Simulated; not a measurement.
## Sr7CaSi16 (Sr on 88 % of the Ca sites, one arrangement): unfolded bands

How much of the parent's band structure survives the second element in Sr7CaSi16 (Sr on 88 % of the Ca sites, one arrangement)?

Method: DFT, PBEsol, plane-wave PAW, default files, scalar-relativistic.

The structure was built from a prototype and need not be the compound's stable phase.

### 1. Set-up

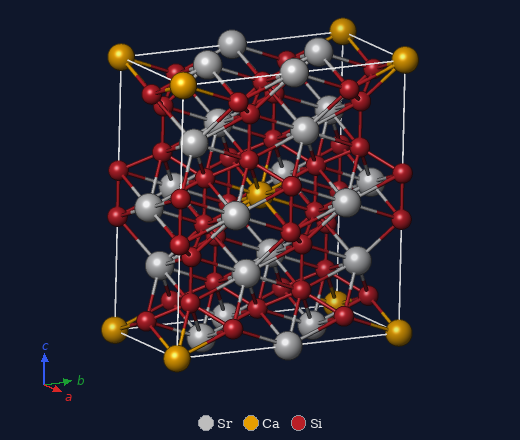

The cell as given, slightly off an axis (strontium light grey, calcium orange, silicon red). This picture shows the conventional cell, with its axes. Some periodic images of atoms are drawn too.

### 2. Relaxing the atoms

Atoms near a foreign or missing neighbour move off the ideal sites, so they are relaxed first.

input.yaml reads:

```yaml
crystal:
  lattice:
    - [4.4074630125, 4.4074630125, 0.0]
    - [2.2037315062, -6.6111945188, 6.9010655166]
    - [6.6111945188, -2.2037315062, -6.9010655166]
  atoms:
    - { symbol: Sr, position: [0.0, 0.5, 0.5] }
    - { symbol: Sr, position: [0.5, 0.75, 0.75] }
    - { symbol: Ca, position: [0.0, 0.0, 0.0] }
    - { symbol: Sr, position: [0.5, 0.25, 0.25] }
    - { symbol: Sr, position: [0.5, 0.625, 0.125] }
    - { symbol: Sr, position: [0.0, 0.875, 0.375] }
    - { symbol: Sr, position: [0.5, 0.125, 0.625] }
    - { symbol: Sr, position: [0.0, 0.375, 0.875] }
    - { symbol: Si, position: [0.41546271, 0.91546271, 0.08453729] }
    - { symbol: Si, position: [0.91546271, 0.16546271, 0.33453729] }
    - { symbol: Si, position: [0.41546271, 0.41546271, 0.58453729] }
    - { symbol: Si, position: [0.91546271, 0.66546271, 0.83453729] }
    - { symbol: Si, position: [0.41546271, 0.79046271, 0.45953729] }
    - { symbol: Si, position: [0.91546271, 0.04046271, 0.70953729] }
    - { symbol: Si, position: [0.41546271, 0.29046271, 0.95953729] }
    - { symbol: Si, position: [0.91546271, 0.54046271, 0.20953729] }
    - { symbol: Si, position: [0.58453729, 0.08453729, 0.91546271] }
    - { symbol: Si, position: [0.08453729, 0.33453729, 0.16546271] }
    - { symbol: Si, position: [0.58453729, 0.58453729, 0.41546271] }
    - { symbol: Si, position: [0.08453729, 0.83453729, 0.66546271] }
    - { symbol: Si, position: [0.58453729, 0.95953729, 0.29046271] }
    - { symbol: Si, position: [0.08453729, 0.20953729, 0.54046271] }
    - { symbol: Si, position: [0.58453729, 0.45953729, 0.79046271] }
    - { symbol: Si, position: [0.08453729, 0.70953729, 0.04046271] }
kpoints:
  mp_grid: { grid: [6, 6, 6] }
scf:
  occupations: { method: fermi_dirac, width: 0.05 }
  n_extra_bands: 25
hamiltonian:
  xc: pbesol
  pseudopotentials: { kind: paw }
output:
  forces: true
relax:
  f_tol: 0.04
  max_steps: 40
```

The run is started by

```sh
$ dft run input.yaml --threads 8 --pin off --max-ram 12288MiB --backend cpu --events-out ev --progress --plain --runs-dir out
```

Numbers of over 12 decimals in the logs are rounded to 6 here.

The log of the run:

```text
scf.n_extra_bands = 25 over 72 filled bands (N_el = 144.0): the run solves 97 bands
Engine: dft, aarch64-unknown-linux-gnu
Pseudopotentials: kind: paw
Pseudopotential: Sr, paw, valence charge 10, recommended cutoff 420 eV (normal), Sr.paw
Pseudopotential: Ca, paw, valence charge 10, recommended cutoff 420 eV (normal), Ca.paw
Pseudopotential: Si, paw, valence charge 4, recommended cutoff 420 eV (normal), Si.paw
Functional definition: PBEsol
  exchange = pbesol_x
  correlation = pbesol_c
Crystal: 24 atoms, lattice volume = 536.233 Å³
Basis set: ecut = 420 eV, 10529 PW (Γ), exchange–correlation on 90×144×144 points (8 copies of the dense FFT grid, shifted against one another)
Bands: 97, of which v1, the nominal top of the filled ones, is band 72 counted from 1 (71 counted from 0)
Symmetry: 4 space group operations
Space group: I222 (ITA 23), of the structure as read, at distance tolerance 8.1e-5 Å
k-points: 46 of 216 (time reversal used)
Non-local potential: Sr, projectors of the file, l = 0: 3, l = 1: 2, l = 2: 2
Non-local potential: Ca, projectors of the file, l = 0: 3, l = 1: 2, l = 2: 2
Non-local potential: Si, projectors of the file, l = 0: 2, l = 1: 2, l = 2: 2
PAW form: soft (Blöchl's): semilocal exchange-correlation on the pseudo side does not see the compensation charge
PAW frozen core: Sr, regenerated for the run's functional, and the local potential with it (the file was generated under x = pbe(κ = 0.804, μ = 0.219515), c = pbe(β = 0.066725))
PAW frozen core: Ca, regenerated for the run's functional, and the local potential with it (the file was generated under x = pbe(κ = 0.804, μ = 0.219515), c = pbe(β = 0.066725))
PAW frozen core: Si, regenerated for the run's functional, and the local potential with it (the file was generated under x = pbe(κ = 0.804, μ = 0.219515), c = pbe(β = 0.066725))
PAW one-centre angular grid: Sr, 110 points (default); XC on 64 Gauss nodes
PAW one-centre angular grid: Ca, 110 points (default); XC on 64 Gauss nodes
PAW one-centre angular grid: Si, 110 points (default); XC on 64 Gauss nodes
Initial density: superposition of atomic densities (neutral atoms: chi_scale 0, normalization atom), corrected by the library's trained network
Initial wavefunctions: pseudopotential atomic-orbital guess
Functional: x = pbesol(κ = 0.804, μ = 0.123457), c = pbesol(β = 0.046)
SCF iter   1: F=—  HF=-36193.411771 eV  |F-HF|=—  |Δ(HF+E_count)|=         —  Δρ=2.85e-3  dr2=9.11e-2  ethr=1.77e-3  ⟨swp⟩=10.6  Hψ=25395  notcnv=0  defer=216
preconditioner: auto → Kerker (q_TF=auto, 2.191 Å⁻¹)  [metal: Δε(μ)=0.005 eV  Ē_g=10.994 eV  σ=0.050 eV  W_gap=0.03  n_scr=98 (ndim 8)  ℏωp=17.7 eV  f_vac=0.000  D(μ)=7.59/eV (n_scr^D=44)]
SCF iter   2: F=—  HF=-36193.399850 eV  |F-HF|=—  |Δ(HF+E_count)|=   1.19e-2  Δρ=1.87e-3  dr2=4.49e-2  ethr=6.32e-5  ⟨swp⟩=2.3  Hψ=7064  notcnv=0  defer=349
SCF iter   3: F=—  HF=-36193.386594 eV  |F-HF|=—  |Δ(HF+E_count)|=   1.33e-2  Δρ=3.58e-4  dr2=6.83e-4  ethr=3.12e-5  ⟨swp⟩=2.5  Hψ=6157  notcnv=0  defer=349
SCF iter   4: F=—  HF=-36193.386800 eV  |F-HF|=—  |Δ(HF+E_count)|=   2.06e-4  Δρ=1.15e-4  dr2=7.93e-5  ethr=4.75e-7  ⟨swp⟩=2.0  Hψ=6197  notcnv=0  defer=383
iter 5 did not close the SCF: its close was put off for the readings that it lacked (scf_convergence_deferred on its scf_iter line)
SCF iter   5: F=-36193.386804 eV  HF=-36193.386805 eV  |F-HF|=1.30e-6  |Δ(HF+E_count)|=   5.00e-6  Δρ=2.45e-5  dr2=4.92e-6  ethr=5.50e-8  ⟨swp⟩=2.9  Hψ=6899  notcnv=0  defer=406
SCF iter   6: F=-36193.386805 eV  HF=-36193.386805 eV  |F-HF|=3.28e-7  |Δ(HF+E_count)|=   1.47e-7  Δρ=6.16e-6  dr2=4.68e-7  ethr=3.41e-9  ⟨swp⟩=2.1  Hψ=14685  notcnv=0
SCF 1 converged in 6 iterations: F = -36193.386805 eV  dr2 = 4.68e-7
  greatest PAW one-centre occupation: 0.995 electrons in one spin orbital (limit 2), on the Ca atom at site 2 (counted from 0), in its partial waves of l = 0
relax step   1: F+E_penalty+E_count = -36193.38680490 eV  Δ(F+E_penalty+E_count) = +0.000e0 eV  max|allowed force component| = 1.165e-1 eV/Å  Δτ_max = 0.0000 Å  (6 SCF iters, dr2 threshold 4.00e-5 eV, accepted)
Initial density: handed on by an earlier stage of this run
Initial wavefunctions: those handed on with the density
iter 1 solved again at ethr=1.24e-5 eV; its pass at ethr=3.10e-3 eV (dr2=1.79e-2 eV) is discarded
SCF iter   1: F=—  HF=-36193.406870 eV  |F-HF|=—  |Δ(HF+E_count)|=         —  Δρ=9.01e-4  dr2=1.98e-2  ethr=1.24e-5  ⟨swp⟩=2.1  Hψ=13117  notcnv=0  defer=547
preconditioner: auto → Kerker (q_TF=auto, 2.191 Å⁻¹)  [metal: Δε(μ)=0.004 eV  Ē_g=10.980 eV  σ=0.050 eV  W_gap=0.02  n_scr=98 (ndim 8)  ℏωp=17.7 eV  f_vac=0.000  D(μ)=7.63/eV (n_scr^D=44)]
SCF iter   2: F=—  HF=-36193.405313 eV  |F-HF|=—  |Δ(HF+E_count)|=   1.56e-3  Δρ=5.44e-4  dr2=7.80e-3  ethr=1.24e-5  ⟨swp⟩=1.0  Hψ=3915  notcnv=0  defer=547
SCF iter   3: F=—  HF=-36193.404251 eV  |F-HF|=—  |Δ(HF+E_count)|=   1.06e-3  Δρ=9.15e-5  dr2=1.36e-4  ethr=5.42e-6  ⟨swp⟩=2.0  Hψ=4697  notcnv=0  defer=547
SCF iter   4: F=—  HF=-36193.404251 eV  |F-HF|=—  |Δ(HF+E_count)|=   4.35e-7  Δρ=2.85e-5  dr2=9.02e-6  ethr=9.46e-8  ⟨swp⟩=3.0  Hψ=7418  notcnv=0  defer=547
SCF iter   5: F=—  HF=-36193.404493 eV  |F-HF|=—  |Δ(HF+E_count)|=   2.42e-4  Δρ=8.48e-6  dr2=6.72e-7  ethr=6.26e-9  ⟨swp⟩=2.0  Hψ=6634  notcnv=0  defer=547
SCF iter   6: F=-36193.404493 eV  HF=-36193.404493 eV  |F-HF|=1.82e-8  |Δ(HF+E_count)|=   8.60e-8  Δρ=2.45e-6  dr2=5.71e-8  ethr=6.94e-11  ⟨swp⟩=5.0  Hψ=15021  notcnv=0
SCF 2 converged in 6 iterations: F = -36193.404493 eV  dr2 = 5.71e-8
relax step   2: F+E_penalty+E_count = -36193.40449284 eV  Δ(F+E_penalty+E_count) = -1.769e-2 eV  max|allowed force component| = 5.030e-2 eV/Å  Δτ_max = 0.0365 Å  (6 SCF iters, accepted)
SCF iter   1: F=—  HF=-36193.407121 eV  |F-HF|=—  |Δ(HF+E_count)|=         —  Δρ=4.70e-4  dr2=6.11e-3  ethr=1.95e-5  ⟨swp⟩=3.4  Hψ=9184  notcnv=0  defer=548
preconditioner: auto → Kerker (q_TF=auto, 2.191 Å⁻¹)  [metal: Δε(μ)=0.004 eV  Ē_g=10.984 eV  σ=0.050 eV  W_gap=0.02  n_scr=98 (ndim 8)  ℏωp=17.7 eV  f_vac=0.000  D(μ)=7.63/eV (n_scr^D=44)]
SCF iter   2: F=—  HF=-36193.406515 eV  |F-HF|=—  |Δ(HF+E_count)|=   6.06e-4  Δρ=2.64e-4  dr2=2.10e-3  ethr=4.25e-6  ⟨swp⟩=1.0  Hψ=5154  notcnv=0  defer=547
SCF iter   3: F=—  HF=-36193.406176 eV  |F-HF|=—  |Δ(HF+E_count)|=   3.39e-4  Δρ=4.95e-5  dr2=4.61e-5  ethr=1.46e-6  ⟨swp⟩=2.0  Hψ=4614  notcnv=0  defer=547
SCF iter   4: F=—  HF=-36193.406409 eV  |F-HF|=—  |Δ(HF+E_count)|=   2.33e-4  Δρ=1.53e-5  dr2=1.82e-6  ethr=3.20e-8  ⟨swp⟩=2.0  Hψ=6456  notcnv=0  defer=547
SCF iter   5: F=—  HF=-36193.406409 eV  |F-HF|=—  |Δ(HF+E_count)|=   1.28e-7  Δρ=3.25e-6  dr2=1.01e-7  ethr=6.94e-11  ⟨swp⟩=3.4  Hψ=18237  notcnv=0
SCF iter   6: F=-36193.406409 eV  HF=-36193.406409 eV  |F-HF|=5.79e-9  |Δ(HF+E_count)|=   1.05e-9  Δρ=1.03e-6  dr2=1.33e-8  ethr=6.94e-11  ⟨swp⟩=4.0  Hψ=12259  notcnv=0
SCF 3 converged in 6 iterations: F = -36193.406409 eV  dr2 = 1.33e-8
relax step   3: F+E_penalty+E_count = -36193.40640854 eV  Δ(F+E_penalty+E_count) = -1.916e-3 eV  max|allowed force component| = 2.199e-2 eV/Å  Δτ_max = 0.0109 Å  (6 SCF iters, accepted)
NSCF: frozen V_eff on 46 k-points
the band table was solved once a step of the walk had ended and its energy, with any forces and stress, was formed, with the checks that follow a solve (25722 applications of the Hamiltonian). They found nothing against the state; the energy, forces and stress were not computed again (output.eigenvalues in the input reference)
SCF converged after 6 iterations
Free energy (F): -36193.406409 eV
Harris-Foulkes:  -36193.406409 eV  (|F-HF|=5.79e-9)
Internal energy: -36193.344418 eV  (E = F + TS)
E sigma→0 (E₀):  -36193.375413 eV
Entropy (-TS):   -0.061991 eV (-2.583 meV/atom)
Fermi energy:    8.192987 eV
--- Per-component energies (eV) ---
  E_band       = -584.384550
  E_kinetic    = 2643.063539
  E_local      = -5471.323300  (includes V_loc(G=0)·N_el)
  E_nonlocal   = 1896.592090
  E_hartree    = 1398.330278
  E_xc         = -2217.900768
  E_vxc        = -2057.867076  (∫ρ·V_xc dr)
  E_paw        = -27327.367595  (= ΣΔE_a)
  E_vpaw       = -391.510162  (= ΣTr[D̂ρ^β])
  E_aug_tail   = 0.000085  (compensation charges beyond the density's cutoff)
  E_ewald      = -7116.302944
  E_core_change = 1.564197  (= ΣΔE_core)
  E_smearing   = -0.061991  (= −TS)
  E_closure    = -0.000000  (closes the sum)
  Σ components = -36193.406409   (vs F -36193.406409, Δ=0.00e0)
--- Forces (eV/Å), atoms counted from 1 ---
  atom   1  Sr    -0.00000000     0.00000000     0.00000000
  atom   2  Sr     0.00533609    -0.00533609     0.00000000
  atom   3  Ca     0.00000000     0.00000000     0.00000000
  atom   4  Sr    -0.00533609     0.00533609     0.00000000
  atom   5  Sr    -0.00125994    -0.00021478     0.01494243
  atom   6  Sr     0.00125994     0.00021478     0.01494243
  atom   7  Sr     0.00021478     0.00125994    -0.01494243
  atom   8  Sr    -0.00021478    -0.00125994    -0.01494243
  atom   9  Si     0.00000000     0.00000000    -0.00944573
  atom  10  Si    -0.02199055    -0.00515919     0.00196970
  atom  11  Si    -0.00000000    -0.00000000     0.00186223
  atom  12  Si     0.02199055     0.00515919     0.00196970
  atom  13  Si     0.00119191     0.00475988     0.00158064
  atom  14  Si    -0.00258328     0.00273882    -0.00200443
  atom  15  Si     0.00258328    -0.00273882    -0.00200443
  atom  16  Si    -0.00119191    -0.00475988     0.00158064
  atom  17  Si    -0.00000000    -0.00000000     0.00944573
  atom  18  Si     0.00515919     0.02199055    -0.00196970
  atom  19  Si     0.00000000     0.00000000    -0.00186223
  atom  20  Si    -0.00515919    -0.02199055    -0.00196970
  atom  21  Si     0.00273882    -0.00258328     0.00200443
  atom  22  Si     0.00475988     0.00119191    -0.00158064
  atom  23  Si    -0.00475988    -0.00119191    -0.00158064
  atom  24  Si    -0.00273882     0.00258328     0.00200443
  max |Σ_I F_I| component: 1.56e-17 eV/Å
--- Band table (eV; the first three rows and the last of 46) ---
  k-point 0: bands = [... 68 lower, 7.1798, 7.1826, 7.1878, 7.5185, 8.7056, 9.3369, 9.6613, 9.7117, ... 21 higher]
  k-point 1: bands = [... 68 lower, 7.1828, 7.3276, 7.5527, 7.5883, 8.8393, 9.0229, 9.2794, 9.3599, ... 21 higher]
  k-point 2: bands = [... 68 lower, 7.1967, 7.6626, 7.7585, 7.8168, 8.6206, 8.9184, 9.0553, 9.3647, ... 21 higher]
  k-point 45: bands = [... 68 lower, 7.7032, 7.7150, 7.7588, 8.0148, 8.0384, 8.3045, 9.0305, 9.3130, ... 21 higher]
--- Relaxed structure (3 steps of the walk, 3 accepted, 0 SCFs on fresh bases) ---
  F+E_penalty+E_count = -36193.40640854 eV   max|allowed force component| = 2.199e-2 eV/Å
  atoms:
    - { symbol: Sr, position: [0, 0.500000, 0.500000] }
    - { symbol: Sr, position: [0.5, 0.750459, 0.750459] }
    - { symbol: Ca, position: [0, 0, 0] }
    - { symbol: Sr, position: [0.500000, 0.249541, 0.249541] }
    - { symbol: Sr, position: [0.497330, 0.624353, 0.125042] }
    - { symbol: Sr, position: [0.00198178, 0.874958, 0.375647] }
    - { symbol: Sr, position: [0.502670, 0.125042, 0.624353] }
    - { symbol: Sr, position: [-0.00198178, 0.375647, 0.874958] }
    - { symbol: Si, position: [0.415942, 0.915942, 0.084058] }
    - { symbol: Si, position: [0.918338, 0.163787, 0.332336] }
    - { symbol: Si, position: [0.415542, 0.415542, 0.584458] }
    - { symbol: Si, position: [0.913112, 0.667664, 0.836213] }
    - { symbol: Si, position: [0.417701, 0.791360, 0.458795] }
    - { symbol: Si, position: [0.919004, 0.041595, 0.713328] }
    - { symbol: Si, position: [0.409264, 0.286672, 0.958405] }
    - { symbol: Si, position: [0.914864, 0.541205, 0.208640] }
    - { symbol: Si, position: [0.584058, 0.084058, 0.915942] }
    - { symbol: Si, position: [0.081662, 0.332336, 0.163787] }
    - { symbol: Si, position: [0.584458, 0.584458, 0.415542] }
    - { symbol: Si, position: [0.086888, 0.836213, 0.667664] }
    - { symbol: Si, position: [0.590736, 0.958405, 0.286672] }
    - { symbol: Si, position: [0.085136, 0.208640, 0.541205] }
    - { symbol: Si, position: [0.582299, 0.458795, 0.791360] }
    - { symbol: Si, position: [0.080996, 0.713328, 0.041595] }
```

Wall time 2.7 min (8 threads of Arm Neoverse N1, shared host); peak memory 3.2 GiB; 21 min of CPU time.

The steps of the relaxation:

| step | energy less that of the first step (eV) | largest force component (eV/Å) |
| --- | --- | --- |
| 1 | 0.0000 | 0.1165 |
| 2 | -0.0177 | 0.0503 |
| 3 | -0.0196 | 0.0220 |

The run keeps the 4 symmetry operations that it works with, so distortions that break them were not tested.

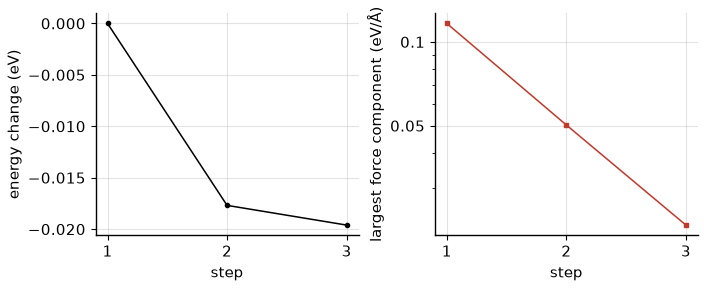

Energy and largest force along the relaxation.

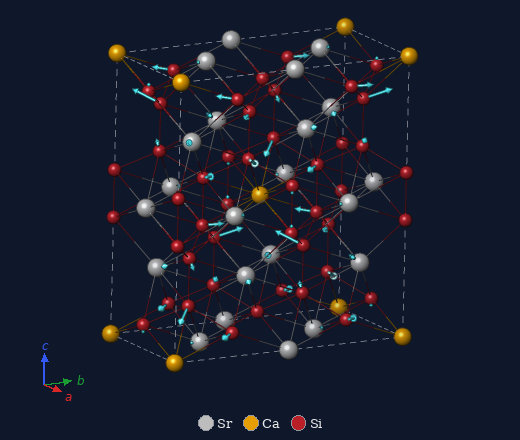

Displacements in the relaxation, exaggerated; the longest in the cell stands for 0.05 Å. Some periodic images of atoms are drawn too.

The atoms that moved most (Å):

| atom | dx | dy | dz | length |
| --- | --- | --- | --- | --- |
| Si24 | 0.000 | -0.043 | 0.018 | 0.047 |
| Si14 | 0.043 | 0.000 | -0.018 | 0.047 |
| Si15 | -0.043 | 0.000 | -0.018 | 0.047 |
| Si21 | 0.000 | 0.043 | 0.018 | 0.047 |
| Si20 | 0.029 | -0.006 | -0.004 | 0.029 |
| Si18 | -0.029 | 0.006 | -0.004 | 0.029 |
| Si12 | 0.006 | -0.029 | 0.004 | 0.029 |
| Si10 | -0.006 | 0.029 | 0.004 | 0.029 |

Numbers from this step:

- free energy: -36193.4064 eV
- energy at zero smearing: -36193.3754 eV
- smearing term TS: 0.06199 eV
- Fermi energy: 8.193 eV
- symmetry operations: 4

The relaxation ends 0.8 meV an atom lower, with a largest force component of 0.022 eV/Å.

[end of part 1 of 3]

[Logs are printed without paths, hosts, clocks, repeated set-up lines and the standing remarks that a program may print on its own settings, such as how far it seeks lower states.]

[Hosts, paths, dates, database ids (printed as entryN), source tags and the programs' standing remarks are cut or masked in the printed files.]

[Maps of the electrostatic potential energy from the program leave out the sawtooth potential of an applied field or a dipole correction, so their vacuum need not be flat; work functions include it.]
